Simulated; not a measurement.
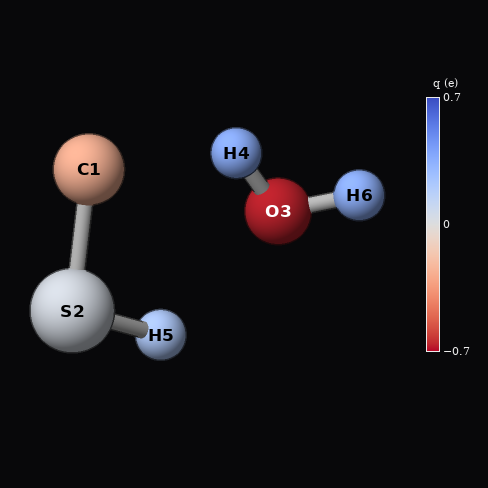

Atoms are coloured by their Mulliken charges. State: neutral, doublet. The computed structure is the end point of a PBE0-D4/def2-TZVP optimisation. No frequency run is at hand to confirm it as a minimum. Level of theory: UKS PBE0-D4/def2-TZVP.

Question: Which atom carries the highest charge (most positive or least negative)?

Answer: H4 (0.34 e).

Question: And the lowest?

Answer: O3 (−0.66 e).

List the Mulliken charges.

```
atom  value (e)
  C1      −0.25
  S2       0.04
  O3      −0.66
  H4       0.34
  H5       0.21
  H6       0.33
```

Mulliken values depend strongly on the basis set and can even reverse the polarity of a bond.

The PBE0-D4/def2-TZVP run behind this (6 atoms in its input) took 17 s (wall time) on 2 threads of Intel Xeon 6975P-C. The host was shared, so the time is rough. The program was a development build.
